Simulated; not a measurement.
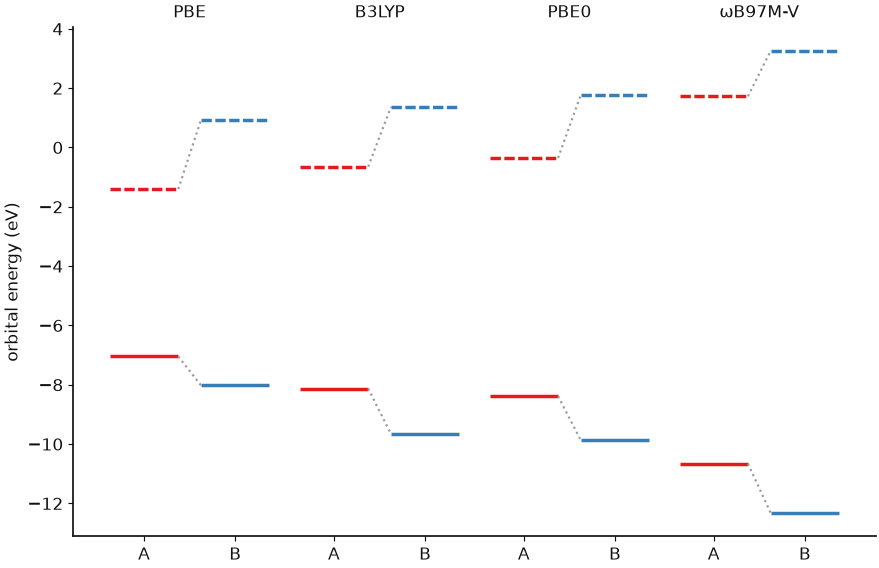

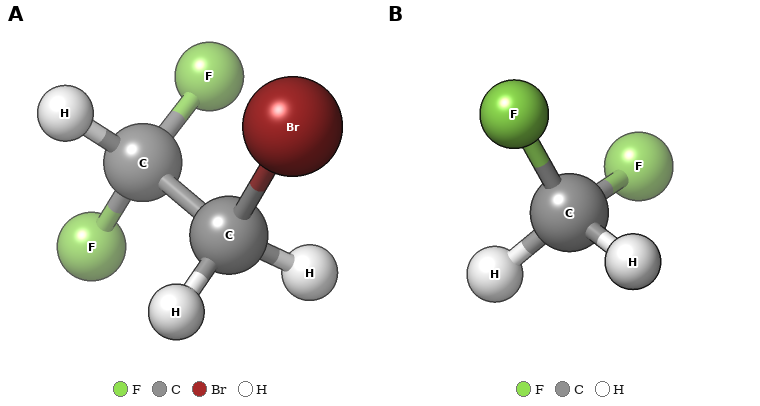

One change: A, C₂H₃BrF₂ (SMILES FC(F)CBr), becomes B, CH₂F₂ (SMILES FCF). CH₂Br (bound through C) on C is replaced by H. HOMO (solid) and LUMO (dashed) computed in def2-TZVPP at PBE0-D4/def2-TZVP geometries, both minima by their frequencies, gas phase. Empty levels above zero depend strongly on the basis.

What does the change do to HOMO and LUMO?

Answer. PBE: the HOMO falls by 0.98 eV, the LUMO rises by 2.34 eV, and the separation goes from 5.65 to 8.97 eV. B3LYP: the HOMO falls by 1.53 eV, the LUMO rises by 2.01 eV, and the separation goes from 7.48 to 11.03 eV. PBE0: the HOMO falls by 1.49 eV, the LUMO rises by 2.13 eV, and the separation goes from 8.03 to 11.66 eV. ωB97M-V: the HOMO falls by 1.67 eV, the LUMO rises by 1.54 eV, and the separation goes from 12.39 to 15.60 eV.

Do the functionals agree on the effect?

Answer. They agree on the direction for both levels; the HOMO shift lies between −1.67 and −0.98 eV and the LUMO shift between 1.54 and 2.34 eV, while the separations themselves differ by up to 6.7 eV between functionals.

Note: one conformer of each flexible molecule.
